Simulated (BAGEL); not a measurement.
**HF/aug-cc-pVDZ (density fitting with qzvpp-jkfit) run of TiO2 (titanium dioxide)**

Aim: the vertical singlet–triplet gap of TiO2 (titanium dioxide) at HF/aug-cc-pVDZ (density fitting with qzvpp-jkfit), from 2 runs. 

The calculation is run with BAGEL 1.2.2.

1 further run of the same task is left out (it didn't finish).

### 1 The structure to begin with

The species is TiO2 (3 atoms), meant as a singlet with charge 0. SMILES: `[O]=[Ti]=[O]`. The shape is that of a PBE0-D4/def2-TZVP optimisation.

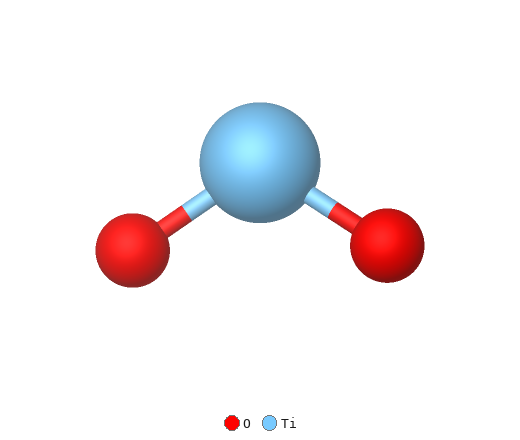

Viewed from a chosen angle; oxygen red, titanium blue.

### 2 The energy at HF/aug-cc-pVDZ (density fitting with qzvpp-jkfit)

The input, job.json:

```json
{ "bagel" : [

{
  "title" : "molecule",
  "basis" : "aug-cc-pvdz.json",
  "df_basis" : "qzvpp-jkfit",
  "angstrom" : true,
  "geometry" : [
    { "atom" : "O", "xyz" : [       0.921000,       0.928800,       0.444600 ] },
    { "atom" : "Ti", "xyz" : [       0.135000,      -0.492000,       0.331600 ] },
    { "atom" : "O", "xyz" : [      -1.056100,      -0.436800,      -0.776200 ] }
  ]
},

{
  "title" : "hf"
},

{
  "title" : "print",
  "file" : "orbitals.molden",
  "orbitals" : true
}

]}
```

The basis set aug-cc-pVDZ is read from a file made from the Basis Set Exchange's data (not shown).

The run is started by

```bash
BAGEL_NUM_THREADS=1 BAGEL job.json > job.out
```

Log:

```text
* using 1 threads per process

  ===============================================================
  ===============================================================

  *** Geometry ***

  { "atom" : "O", "xyz" : [      1.740438,      1.755178,      0.840172 ] },
  { "atom" : "Ti", "xyz" : [      0.255113,     -0.929745,      0.626633 ] },
  { "atom" : "O", "xyz" : [     -1.995740,     -0.825432,     -1.466805 ] },

  Number of auxiliary basis functions:      418

  Since a DF basis is specified, we compute 2- and 3-index integrals:
    o Being stored without compression. Storage requirement is 0.037 GB

  Number of basis functions:      105
  Number of electrons      :       38

    * METHOD: MOLECULE                             0.28

  *** RHF ***

  === Nuclear Repulsion ===
   127.0099190101

      * DIIS with orbital gradients will be used.

  === RHF iteration (aug-cc-pvdz.json) ===
      0       -997.32419972          0.02830356           0.06
      1       -989.86073950          0.13411652           0.05
      2       -997.96207850          0.01674139           0.05
      3       -998.13491124          0.00367226           0.06
      4       -998.14417524          0.00063029           0.06
      5       -998.14477291          0.00025436           0.06
      6       -998.14498903          0.00011196           0.06
      7       -998.14501776          0.00004866           0.05
      8       -998.14502698          0.00002722           0.06
      9       -998.14502919          0.00002086           0.06
     10       -998.14503023          0.00000782           0.06
     11       -998.14503047          0.00000424           0.06
     12       -998.14503052          0.00000370           0.06
     13       -998.14503056          0.00000132           0.06
     14       -998.14503056          0.00000070           0.06
     15       -998.14503056          0.00000058           0.06
     16       -998.14503056          0.00000025           0.06
     17       -998.14503056          0.00000013           0.06
     18       -998.14503056          0.00000009           0.06
     19       -998.14503056          0.00000005           0.05
     20       -998.14503056          0.00000003           0.05
     21       -998.14503056          0.00000002           0.06
     22       -998.14503056          0.00000001           0.06
     23       -998.14503056          0.00000001           0.06
    * SCF iteration converged.

    * Permanent dipole moment:
           (   -0.691729,     2.520939,    -1.698923) a.u.

    * METHOD: HF                                   1.58

    * METHOD: PRINT                                0.03

  ===============================================================
```

It took 2 s on 1 thread of Arm Neoverse V1, shared host; peak memory 0.12 GiB.

### 3 The triplet

The input, calc.json:

```json
{ "bagel" : [

{
  "title" : "molecule",
  "basis" : "aug-cc-pvdz.json",
  "df_basis" : "qzvpp-jkfit",
  "angstrom" : true,
  "geometry" : [
    { "atom" : "O", "xyz" : [       0.921000,       0.928800,       0.444600 ] },
    { "atom" : "Ti", "xyz" : [       0.135000,      -0.492000,       0.331600 ] },
    { "atom" : "O", "xyz" : [      -1.056100,      -0.436800,      -0.776200 ] }
  ]
},

{ "title" : "uhf", "nopen" : 2 },

{ "title" : "print", "file" : "orbitals.molden", "orbitals" : true }

]}
```

The basis set aug-cc-pVDZ is read from a file made from the Basis Set Exchange's data (not shown).

The run is started by

```bash
BAGEL_NUM_THREADS=1 BAGEL calc.json > calc.out
```

Log:

```text
* using 1 threads per process

  ===============================================================
  ===============================================================

  *** Geometry ***

  { "atom" : "O", "xyz" : [      1.740438,      1.755178,      0.840172 ] },
  { "atom" : "Ti", "xyz" : [      0.255113,     -0.929745,      0.626633 ] },
  { "atom" : "O", "xyz" : [     -1.995740,     -0.825432,     -1.466805 ] },

  Number of auxiliary basis functions:      418

  Since a DF basis is specified, we compute 2- and 3-index integrals:
    o Being stored without compression. Storage requirement is 0.037 GB

  Number of basis functions:      105
  Number of electrons      :       38

    * METHOD: MOLECULE                             0.28

  *** Open-shell HF ***

  === Nuclear Repulsion ===
   127.0099190101

      * DIIS with orbital gradients will be used.

  === UHF iteration (aug-cc-pvdz.json) ===
      0       -997.56867923          0.04180951           0.11
      1       -996.60933360          0.10731013           0.11
      2       -996.62493242          0.07889419           0.12
      3       -998.04026848          0.01508806           0.12
      4       -998.09159152          0.00252851           0.11
      5       -998.09701089          0.00151479           0.11
      6       -998.10220730          0.00099355           0.11
      7       -998.10451383          0.00071666           0.11
      8       -998.10603119          0.00049434           0.11
      9       -998.10673151          0.00039784           0.11
     10       -998.10754147          0.00025034           0.12
     11       -998.10774125          0.00019272           0.12
     12       -998.10789016          0.00014985           0.12
     13       -998.10796392          0.00011669           0.12
     14       -998.10804684          0.00007986           0.12
     15       -998.10806806          0.00004627           0.11
     16       -998.10807489          0.00003861           0.11
     17       -998.10807807          0.00002787           0.11
     18       -998.10808034          0.00002060           0.12
     19       -998.10808117          0.00001802           0.12
     20       -998.10808225          0.00001534           0.11
     21       -998.10808341          0.00001396           0.11
     22       -998.10808440          0.00001236           0.11
     23       -998.10808535          0.00001151           0.11
     24       -998.10808623          0.00000981           0.11
     25       -998.10808707          0.00000815           0.11
     26       -998.10808731          0.00000787           0.12
     27       -998.10808750          0.00000740           0.12
     28       -998.10808789          0.00000719           0.12
     29       -998.10808818          0.00000664           0.11
     30       -998.10808857          0.00000636           0.11
     31       -998.10808928          0.00000599           0.12
     32       -998.10808943          0.00000567           0.12
     33       -998.10808973          0.00000548           0.12
     34       -998.10809020          0.00000467           0.12
     35       -998.10809043          0.00000437           0.11
     36       -998.10809090          0.00000342           0.11
     37       -998.10809113          0.00000286           0.11
     38       -998.10809123          0.00000254           0.12
     39       -998.10809132          0.00000215           0.12
     40       -998.10809138          0.00000194           0.12
     41       -998.10809140          0.00000188           0.12
     42       -998.10809150          0.00000164           0.12
     43       -998.10809156          0.00000144           0.12
     44       -998.10809161          0.00000120           0.12
     45       -998.10809163          0.00000111           0.12
     46       -998.10809166          0.00000079           0.12
     47       -998.10809166          0.00000060           0.12
     48       -998.10809166          0.00000043           0.12
     49       -998.10809166          0.00000032           0.11
     50       -998.10809166          0.00000018           0.12
     51       -998.10809166          0.00000016           0.11
     52       -998.10809167          0.00000010           0.12
     53       -998.10809167          0.00000008           0.12
     54       -998.10809167          0.00000007           0.12
     55       -998.10809167          0.00000005           0.12
     56       -998.10809167          0.00000004           0.11
     57       -998.10809167          0.00000003           0.11
     58       -998.10809167          0.00000003           0.11
     59       -998.10809167          0.00000002           0.12
     60       -998.10809167          0.00000002           0.12
     61       -998.10809167          0.00000001           0.12
     62       -998.10809167          0.00000001           0.12
    * SCF iteration converged.

    * S^2 (UHF) is 2.3267

    * Permanent dipole moment:
           (   -0.314610,     1.145696,    -0.772330) a.u.

    * METHOD: UHF                                  7.56

    * METHOD: PRINT                                0.03

  ===============================================================
```

Wall time 8.1 s (1 thread of Arm Neoverse V1, shared host); peak memory 0.12 GiB.

### 4 Outcome

Level: HF/aug-cc-pVDZ (density fitting with qzvpp-jkfit).

| quantity | value |
| --- | --- |
| singlet: total energy | -998.14503 Eh |
| singlet: dipole moment | 7.92 D |
| singlet: HOMO energy | -11.19 eV |
| singlet: LUMO energy | -1.22 eV |
| singlet: HOMO–LUMO gap | 9.96 eV |
| triplet: total energy | -998.10809 Eh |
| triplet: dipole moment | 3.60 D |
| triplet: ⟨S²⟩ | 2.327 |
| vertical energy of the triplet above the singlet | 1.005 eV |

In words: At this shape the triplet lies 1.01 eV (97 kJ/mol) above the singlet. ⟨S²⟩ (triplet) is 2.33 where a pure triplet has 2.00: the reference is spin-contaminated.
